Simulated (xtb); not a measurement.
Geometry relaxation of C2H7AlF (charge −1) (part 1 of 3)

- system: C2H7AlF, charge −1, SMILES FC[CH2][AlH3-]
- method: GFN2-xTB (xtb 6.7.1 later snapshot)

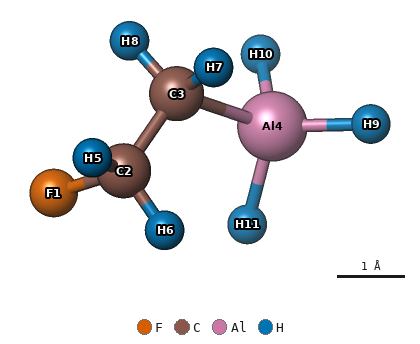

The starting structure (ball-and-stick view, seen at an oblique angle; atoms are numbered from 1 in the order of the input). Sticks mark near contacts. Bond lengths as drawn: Al–C 2.07 Å, Al–H 1.60 to 1.62 Å, C–C 1.52 Å, C–F 1.39 Å and C–H 1.10 to 1.11 Å.

Results in brief:

| quantity | value |
| --- | --- |
| outcome | converged |
| electrons treated | 26 |
| total energy | −13.874618 hartree |
| dispersion energy | −0.007912 hartree |
| basis functions | 29 |
| HOMO | −5.12 eV |
| LUMO | 1.16 eV |
| hardware | 1 thread of Arm Neoverse V2, 112 GiB of memory available, shared host |
| peak memory | 0.078 GiB |

Input file (start.xyz):
```
11

F      1.82790     0.06797    -2.39742
C      0.47661    -0.14923    -2.16619
C      0.09530     0.11719    -0.72155
Al     0.41384    -1.45987     0.58274
H     -0.03490     0.50785    -2.89481
H      0.28965    -1.19608    -2.43544
H     -1.00006     0.26195    -0.73125
H      0.49724     1.10682    -0.45252
H     -0.93321    -2.22321     1.00092
H      1.12672    -0.78697     1.87550
H      1.42280    -2.45766    -0.19151
```

Command:
```bash
xtb start.xyz -o tight --gfn 2 -c -1 --parallel 1 | tee xtb.out
```

The program's output:
```
* xtb version 6.7.1
   ID    Z sym.   atoms
    1    9 F      1
    2    6 C      2, 3
    3   13 Al     4
    4    1 H      5-11

           -------------------------------------------------
          |                Calculation Setup                |
           -------------------------------------------------

          program call               : xtb start.xyz -o tight --gfn 2 -c -1 --parallel 1
          coordinate file            : start.xyz
          omp threads                :                     1

           -------------------------------------------------
          |                 G F N 2 - x T B                 |
           -------------------------------------------------

      * Hamiltonian:
        H0-scaling (s, p, d)           1.850000    2.230000    2.230000
        zeta-weighting                 0.500000
      * Dispersion:
        s8                             2.700000
        a1                             0.520000
        a2                             5.000000
        s9                             5.000000
      * Repulsion:
        kExp                           1.500000    1.000000
        rExp                           1.000000
      * Coulomb:
        alpha                          2.000000
        third order                    shell-resolved
        anisotropic                    true
        a3                             3.000000
        a5                             4.000000
        cn-shift                       1.200000
        cn-exp                         4.000000
        max-rad                        5.000000

          ...................................................
          :                      SETUP                      :
          :.................................................:
          :  # basis functions                  29          :
          :  # atomic orbitals                  28          :
          :  # shells                           16          :
          :  # electrons                        26          :
          :  max. iterations                   250          :
          :  Hamiltonian                  GFN2-xTB          :
          :  restarted?                      false          :
          :  GBSA solvation                  false          :
          :  PC potential                    false          :
          :  electronic temp.          300.0000000     K    :
          :  accuracy                    1.0000000          :
          :  -> integral cutoff          0.2500000E+02      :
          :  -> integral neglect         0.1000000E-07      :
          :  -> SCF convergence          0.1000000E-05 Eh   :
          :  -> wf. convergence          0.1000000E-03 e    :
          :  Broyden damping             0.4000000          :
          :  net charge                         -1          :
          :  unpaired electrons                  0          :
          ...................................................

 iter      E             dE          RMSdq      gap      omega  full diag
   1    -13.8108306 -0.138108E+02  0.664E+00    4.14       0.0  T
   2    -13.9384610 -0.127630E+00  0.682E+00    5.25       1.0  T
   3    -13.9622462 -0.237852E-01  0.446E+00    5.42       1.0  T
   4    -13.9712787 -0.903253E-02  0.226E+00    6.18       1.0  T
   5    -13.9724227 -0.114399E-02  0.149E+00    6.25       1.0  T
   6    -13.9731840 -0.761269E-03  0.252E-01    6.15       1.0  T
   7    -13.9732125 -0.285357E-04  0.468E-02    6.08       1.0  T
   8    -13.9732112  0.126938E-05  0.437E-02    6.09       1.0  T
   9    -13.9732148 -0.352623E-05  0.480E-03    6.08       6.3  T
  10    -13.9732149 -0.144127E-06  0.150E-03    6.08      20.1  T
  11    -13.9732149 -0.509446E-08  0.598E-04    6.08      50.4  T
  12    -13.9732149 -0.102155E-08  0.186E-04    6.08     162.1  T

   *** convergence criteria satisfied after 12 iterations ***

         #    Occupation            Energy/Eh            Energy/eV
      -------------------------------------------------------------
         1        2.0000           -0.6492769             -17.6677
       ...           ...                  ...                  ...
         7        2.0000           -0.3098538              -8.4316
         8        2.0000           -0.2959327              -8.0527
         9        2.0000           -0.2880393              -7.8379
        10        2.0000           -0.2806495              -7.6369
        11        2.0000           -0.2086157              -5.6767
        12        2.0000           -0.2014200              -5.4809
        13        2.0000           -0.1864561              -5.0737 (HOMO)
        14                          0.0370550               1.0083 (LUMO)
        15                          0.0446448               1.2148
        16                          0.0598503               1.6286
        17                          0.1216635               3.3106
        18                          0.1316446               3.5822
       ...                                ...                  ...
        28                          1.0858364              29.5471
      -------------------------------------------------------------
                  HL-Gap            0.2235110 Eh            6.0820 eV
             Fermi-level           -0.0747005 Eh           -2.0327 eV

 SCC (total)                   0 d,  0 h,  0 min,  0.004 sec
 SCC setup                      ...        0 min,  0.000 sec (  1.335%)
 Dispersion                     ...        0 min,  0.000 sec (  0.966%)
 classical contributions        ...        0 min,  0.000 sec (  0.154%)
 integral evaluation            ...        0 min,  0.000 sec ( 12.427%)
 iterations                     ...        0 min,  0.002 sec ( 59.339%)
 molecular gradient             ...        0 min,  0.001 sec ( 24.187%)
 printout                       ...        0 min,  0.000 sec (  1.367%)

         :::::::::::::::::::::::::::::::::::::::::::::::::::::
         ::                     SUMMARY                     ::
         :::::::::::::::::::::::::::::::::::::::::::::::::::::
         :: total energy             -13.872907643241 Eh    ::
         :: gradient norm              0.015809181147 Eh/a0 ::
         :: HOMO-LUMO gap              6.082045029682 eV    ::
         ::.................................................::
         :: SCC energy               -13.973209810850 Eh    ::
         :: -> isotropic ES            0.142484182365 Eh    ::
         :: -> anisotropic ES          0.013231334712 Eh    ::
         :: -> anisotropic XC         -0.001541862652 Eh    ::
         :: -> dispersion             -0.007899689300 Eh    ::
         :: repulsion energy           0.100302167609 Eh    ::
         :: add. restraining           0.000000000000 Eh    ::
         :: total charge              -1.000000000000 e     ::
         :::::::::::::::::::::::::::::::::::::::::::::::::::::

      -----------------------------------------------------------
     |                   =====================                   |
     |                        A N C O P T                        |
     |                   =====================                   |
     |               Approximate Normal Coordinate               |
     |                Rational Function Optimizer                |
      -----------------------------------------------------------

          ...................................................
          :                      SETUP                      :
          :.................................................:
          :   optimization level             tight          :
          :   max. optcycles                   200          :
          :   ANC micro-cycles                  20          :
          :   degrees of freedom                27          :
          :.................................................:
          :   RF solver                   davidson          :
          :   write xtbopt.log                true          :
          :   linear?                        false          :
          :   energy convergence         0.1000000E-05 Eh   :
          :   grad. convergence          0.8000000E-03 Eh/α :
          :   maximum RF displ.          1.0000000          :
          :   Hlow (freq-cutoff)         0.1000000E-01      :
          :   Hmax (freq-cutoff)         5.0000000          :
          :   S6 in model hess.         20.0000000          :
          ...................................................

generating ANC from exact Hessian ...
Using Lindh-Hessian (1995)
 Shifting diagonal of input Hessian by    9.3906261876154917E-003
 Lowest  eigenvalues of input Hessian
    0.000000    0.000000    0.000000    0.000000    0.000000    0.000000
    0.010000    0.011650    0.011902    0.013215    0.014060    0.014746
    0.017446    0.018318    0.034739    0.050194    0.053097    0.077394
 Highest eigenvalues
    0.516675    0.826345    0.987325    1.082553    1.169923    1.412457

........................................................................
.............................. CYCLE    1 ..............................
........................................................................

 iter      E             dE          RMSdq      gap      omega  full diag
   1    -13.9732149 -0.139732E+02  0.117E-04    6.08       0.0  T
   2    -13.9732149 -0.766782E-10  0.776E-05    6.08     388.5  T
   3    -13.9732149 -0.767741E-11  0.140E-05    6.08    2156.4  T
     SCC iter.                  ...        0 min,  0.001 sec
     gradient                   ...        0 min,  0.001 sec
 * total energy  :   -13.8729076 Eh     change       -0.1667182E-09 Eh
   gradient norm :     0.0158091 Eh/α   predicted     0.0000000E+00 (-100.00%)
   displ. norm   :     0.4517379 α      lambda       -0.4805286E-02
   maximum displ.:     0.3144444 α      in ANC's #7, #3, #9, ...

........................................................................
.............................. CYCLE    2 ..............................
........................................................................

 iter      E             dE          RMSdq      gap      omega  full diag
   1    -13.9708507 -0.139709E+02  0.212E+00    6.23       0.0  T
   2    -13.9725032 -0.165253E-02  0.141E+00    5.99       1.0  T
   3    -13.9725299 -0.266781E-04  0.654E-01    5.96       1.0  T
   4    -13.9725357 -0.583916E-05  0.494E-02    5.96       1.0  T
   5    -13.9725372 -0.148629E-05  0.224E-02    5.97       1.3  T
   6    -13.9725372 -0.486624E-07  0.580E-03    5.97       5.2  T
   7    -13.9725372 -0.395205E-08  0.295E-03    5.97      10.2  T
   8    -13.9725372 -0.269882E-08  0.747E-04    5.97      40.4  T
   9    -13.9725372 -0.428484E-09  0.209E-04    5.97     144.0  T
     SCC iter.                  ...        0 min,  0.001 sec
     gradient                   ...        0 min,  0.001 sec
 * total energy  :   -13.8734646 Eh     change       -0.5569203E-03 Eh
   gradient norm :     0.0121267 Eh/α   predicted    -0.2892932E-02 ( 419.45%)
   displ. norm   :     0.2247284 α      lambda       -0.2084694E-02
   maximum displ.:     0.1467691 α      in ANC's #5, #7, #6, ...

........................................................................
.............................. CYCLE    3 ..............................
........................................................................

 iter      E             dE          RMSdq      gap      omega  full diag
   1    -13.9739631 -0.139740E+02  0.164E+00    6.20       0.0  T
   2    -13.9743268 -0.363725E-03  0.113E+00    6.28       1.0  T
   3    -13.9743323 -0.548858E-05  0.286E-01    6.31       1.0  T
   4    -13.9743361 -0.381821E-05  0.523E-02    6.29       1.0  T
   5    -13.9743393 -0.311313E-05  0.167E-02    6.29       1.8  T
   6    -13.9743393 -0.175853E-07  0.341E-03    6.29       8.9  T
   7    -13.9743393 -0.204419E-08  0.123E-03    6.29      24.5  T
   8    -13.9743393 -0.109651E-09  0.165E-04    6.29     182.8  T
   9    -13.9743393 -0.233875E-10  0.601E-05    6.29     502.0  T
     SCC iter.                  ...        0 min,  0.001 sec
     gradient                   ...        0 min,  0.001 sec
 * total energy  :   -13.8745627 Eh     change       -0.1098168E-02 Eh
   gradient norm :     0.0018289 Eh/α   predicted    -0.1094989E-02 (  -0.29%)
   displ. norm   :     0.0925519 α      lambda       -0.6785833E-04
   maximum displ.:     0.0600694 α      in ANC's #4, #3, #6, ...

........................................................................
.............................. CYCLE    4 ..............................
........................................................................
```

Run time: the xtb run behind this (11 atoms in its input) needed 0.05 s of wall time on one thread of Arm Neoverse V2. The machine was shared with other jobs.
